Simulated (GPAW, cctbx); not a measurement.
## How far are the atoms of Cu2H2Pt from free atoms?

Aim: compute the bonding part of the density of Cu2H2Pt, find which reflections carry it, and see how it biases an ordinary refinement.

The start was made by putting kin elements into a known structure type; the compound need not exist, or be stable, in this form. All numbers below are calculated.

### 1. Relax the structure

The density hangs on the geometry, so cell and atoms are relaxed first, with the symmetry held. The cutoff is set higher than for the density because stress converges slowly with plane waves.

Settings: GPAW 26.7.0, PBE, 670 eV, 7×7×7 k-points, Fermi–Dirac width 0.1 eV, BFGS to 0.03 eV/Å.

```text
cell
1.0
     2.797000000    0.000000000    0.000000000
     0.000000000   -3.009000000    0.000000000
    -1.398500000    1.504500000   -4.595000000
Pt Cu H
1 2 2
Direct
0.000000000 0.000000000 0.000000000
0.639800000 0.639800000 0.279600000
0.360200000 0.360200000 0.720400000
0.829000000 0.829000000 0.658000000
0.171000000 0.171000000 0.342000000
```

```console
$ OMP_NUM_THREADS=1 mpirun -n 4 gpaw python run.py > gpaw.log
```

```text
BFGS:    0      -17.960965        3.750616
BFGS:    1      -18.733223        2.941420
BFGS:    2      -19.697343        1.547467
BFGS:    3      -19.851219        1.118048
...
BFGS:   23      -20.139955        0.139563
BFGS:   24      -20.142019        0.077702
BFGS:   25      -20.142958        0.025773
cell  2.8875 3.0359 5.7148  105.40 104.63 90.00
volume 46.608 A^3, largest force 0.022 eV/A, largest stress 0.08 GPa
```

The cell moved far, while the k-mesh and basis were chosen for the start, so the final shape may be somewhat biased.

After 25 steps the volume has changed by +20.5 % and the energy by -2.182 eV; the largest stress left is 0.08 GPa. It took 8.7 min on 4 cores of Intel(R) Xeon(R) Platinum 8488C (Sapphire Rapids) (shared host), peak memory 1.5 GiB.

Relaxed structure: Immm (no. 71), a = 2.8875 Å, b = 3.0359 Å, c = 10.6339 Å, α = 90.00°, β = 90.00°, γ = 90.00°.

| atom | mult. | x | y | z |
| --- | --- | --- | --- | --- |
| Pt1 | 2 | 0 | 0 | 0 |
| Cu1 | 4 | 0 | 0 | 0.3343 |
| H1 | 4 | 0 | 0 | 0.1637 |

### 2. Density and charge transfer

X-rays see the whole electron density, so the PAW density is rebuilt with its core regions. Subtracting spherical free atoms from the same code cancels the cores and leaves the deformation density Δρ, the part due to bonding.

Settings: PBE, 550 eV, 8×8×8 k-points, Fermi–Dirac width 0.1 eV; primitive cell of 5 atoms.

```console
$ OMP_NUM_THREADS=1 mpirun -n 4 gpaw python run.py > gpaw.log
```

```text
|iter:   1|       0s |  -22.747194 | +0.36 |       |
|iter:   2|       2s |  -21.628948 | -1.80 | -1.01 |
|iter:   3|       4s |  -20.376314 | -1.45 | -1.12 |
...
|iter:   9|      15s |  -20.085907c| -5.91 | -3.53 |
|iter:  10|      16s |  -20.085910c| -7.26 | -4.33c|
|iter:  11|      17s |  -20.085910c| -7.47c| -4.80c|
```

```text
gpts.py:43: UserWarning: Initial realspace grid (16,18,32) inconsistent with symmetries.
gpts.py:43: UserWarning: Initial realspace grid (16,18,32) inconsistent with symmetries.
gpts.py:43: UserWarning: Initial realspace grid (16,18,32) inconsistent with symmetries.
gpts.py:43: UserWarning: Initial realspace grid (16,18,32) inconsistent with symmetries.
gpts.py:70: UserWarning: Using symmetrized grid: (32,32,32).
gpts.py:70: UserWarning: Using symmetrized grid: (32,32,32).
gpts.py:70: UserWarning: Using symmetrized grid: (32,32,32).
gpts.py:70: UserWarning: Using symmetrized grid: (32,32,32).
grid (64, 64, 64)  electrons 138.000  moved by bonding 0.770 e
deformation density beyond 0.5 A of the nuclei: max 0.130, min -0.442 e/A^3
atom        x       y       z   Voronoi charge  moment
Pt1    0.0000  0.0000  0.0000      0.073       0.00
Cu2    0.6657  0.6657  0.3315      0.185       0.00
Cu3    0.3343  0.3343  0.6685      0.185       0.00
H 4    0.8363  0.8363  0.6727     -0.221       0.00
H 5    0.1637  0.1637  0.3273     -0.221       0.00
mean inner potential of superposed free atoms 23.916 V
total magnetic moment 0.000 muB
```

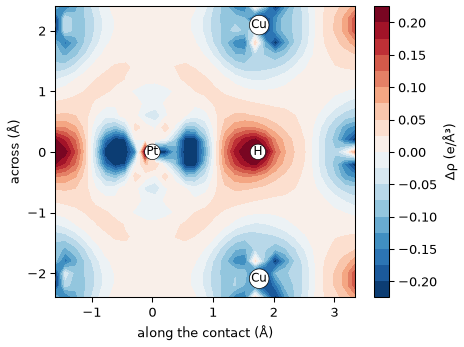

Deformation density in a plane through the shortest contact of the Pt atom at the origin; red gains electrons, blue loses them.

H gains most (-0.22 e) and Cu loses most (+0.18 e), which isn't the order of electronegativity: valence and coordination count too, and Voronoi cells cut space at the midplane whatever the atoms' sizes. Such charges fall far short of formal ones, since overlapping free atoms already put density on their neighbours. Along the shortest contact from the Pt atom at the map's origin, Pt–H at 1.74 Å, Δρ is -0.12 e/Å³ at the midpoint; the highest value on the line, +0.13, lies at the edge of the range, 0.5 Å from H, and is an atomic rather than a bond feature: density leaves the middle of this contact. At the midpoints of other shortest contacts it is 0.00 (Cu–H, 1.81 Å), +0.03 (Pt–Cu, 2.74 Å), +0.01 (Cu–Cu, 2.76 Å) and +0.01 (H–H, 2.79 Å) e/Å³. Point values carry grid noise of about 0.01 e/Å³. The run needed 11 iterations, 32 s.

### 3. From the density to structure factors

The Fourier components of Δρ, added to those of the free atoms, give the static X-ray structure factors; the Mott–Bethe relation turns them into the Fourier components V of the potential that fast electrons feel.

```text
static structure factors of the conventional cell: F in electrons, V (Mott-Bethe) in volts
   h  k  l      d  |F| table  |F| free   |F| DFT   change   |V| free  |V| DFT  change %
   0  0  2  5.3170    93.980    94.056    94.145    0.089     4.535    4.412     -2.7
   0  1  1  2.9193    88.892    88.783    88.970    0.187     4.480    4.402     -1.8
   1  0  1  2.7866    88.115    88.026    88.222    0.196     4.371    4.296     -1.7
   0  0  4  2.6585    83.242    83.737    83.631   -0.106     3.356    3.393      1.1
   0  1  3  2.3058   219.434   219.235   217.980   -1.255    12.745   13.073      2.6
   1  0  3  2.2387   217.512   217.295   216.049   -1.245    12.492   12.799      2.5
   1  1  0  2.0923   216.636   215.371   214.835   -0.537    13.050   13.166      0.9
   1  1  2  1.9469    80.815    81.251    81.072   -0.178     2.995    3.028      1.1
   0  0  6  1.7723   203.311   202.121   201.824   -0.296    11.395   11.441      0.4
   0  1  5  1.7419    81.098    81.053    81.148    0.095     3.221    3.207     -0.4
   1  0  5  1.7124    80.699    80.647    80.781    0.135     3.172    3.152     -0.6
   1  1  4  1.6441    74.841    75.211    75.140   -0.071     2.417    2.427      0.4
   0  2  0  1.5179   189.527   188.570   188.350   -0.220     9.905    9.930      0.3
   0  2  2  1.4596    74.768    74.991    74.899   -0.092     2.339    2.349      0.4
```

The largest X-ray change is -1.25 e on 013, 0.6 % of |F|. For electrons V goes as (Z − F)/g², so a change of F counts against Z − F, which is small at low angle and wherever the atoms' terms cancel: |V| of 002 moves by -2.7 % (4.54 to 4.41 V) against +0.1 % in |F|. The tabulated Hartree–Fock atoms differ from the free DFT atoms by up to 1.26 e, so the choice of reference atom matters too.

### 4. Which functional?

The same geometry is run with other functionals, to see whether the bonding signal is larger than the spread between approximations. Free atoms are LDA for LDA and PBE otherwise; meta-GGAs and hybrids keep PBE cores. Any other changed setting is in the row's label.

| run | ΔF 013 (e) | ΔF 103 (e) | ΔF 110 (e) | q(H) (e) | moved (e) | time |
| --- | --- | --- | --- | --- | --- | --- |
| PBE | -1.255 | -1.245 | -0.537 | -0.221 | 0.770 | 32 s |
| LDA | -1.254 | -1.248 | -0.546 | -0.218 | 0.757 | 31 s |
| r2SCAN | -1.132 | -1.126 | -0.338 | -0.212 | 0.726 | 92 s |
| PBE 150 eV (unsound) | -1.386 | -1.422 | -0.896 | -0.045 | 1.426 | 13 s |

At the base's settings ΔF(013) spans -1.255 to -1.132 e, a spread of 10 % of the PBE value; over the three listed reflections the spread is at most 39 %, so the sign holds and the size hangs on the functional. The run marked unsound (cutoff far too low) misses ΔF(013) by 0.131 e. Times are from shared hosts.

### 5. Refining ordinary atoms against data with bonding

Routine crystallography fits spherical atoms. To see the bias, intensities are simulated from tabulated atoms plus the DFT change ΔF, so that bonding alone can misfit (1558 reflections of the full sphere, merged to the counts below, to 0.5 Å, 1.5 % proportional noise plus counting noise, assumed isotropic U as listed, Δρ smeared by the mean U) and refined with cctbx over different ranges.

```
                    range  data      R1  GooF  U Pt1 (true 0.004)  U Cu1 (true 0.0059)  U H1 (true 0.0178)  largest shift (Å)  Δρ max, min (e/Å³)
                 all data   254  0.0038  0.95              0.0040               0.0059              0.0225             0.0127         0.56, -0.64
 low resolution, d > 0.84    64  0.0037  0.98              0.0039               0.0059              0.0079             0.0242         0.28, -0.24
     high order, d < 0.75   168  0.0038  0.92              0.0040               0.0059              0.0106             0.2974         0.44, -0.50
occupancies free, d > 0.7    98  0.0038  0.99              0.0040               0.0056              0.0302             0.0154         0.36, -0.37
```

With all data GooF is 0.95, so at this noise the bonding hardly shows; the top residual peak, near noise level, lies 1.76 Å from Cu and 1.76 Å from Cu. No U is off by more than 3 s.u. at low resolution. With Pt1 held at 1 and the scale free, the other occupancies refine to Cu1 0.994(0.003) and H1 1.161(0.193), within three s.u. of full.

### 6. Answer

Bonding moves 0.77 e in the primitive cell of Cu2H2Pt and changes the structure factors of the conventional cell in the table above by at most 1.25 e (013, 0.6 %), and among reflections above 2 % of the strongest by up to 0.6 % (103). The shortest bond, Pt–H, has Δρ = -0.12 e/Å³ at its midpoint, a depletion. At the base's settings ΔF(013) spans -1.255 to -1.132 e, a spread of 10 % of the PBE value; over the three listed reflections the spread is at most 39 %, so the sign holds and the size hangs on the functional. With all data GooF is 0.95, so at this noise the bonding hardly shows. Limits: static density, frozen cores, no spin–orbit coupling.

[Outputs are excerpts: Python notices, other lines and further rows are left out; steps that failed or that the build refused (PBEsol, TPSS) are not shown.]

[Logs are printed without paths, hosts, clocks, repeated set-up lines and the standing remarks that a program may print on its own settings, such as how far it seeks lower states.]
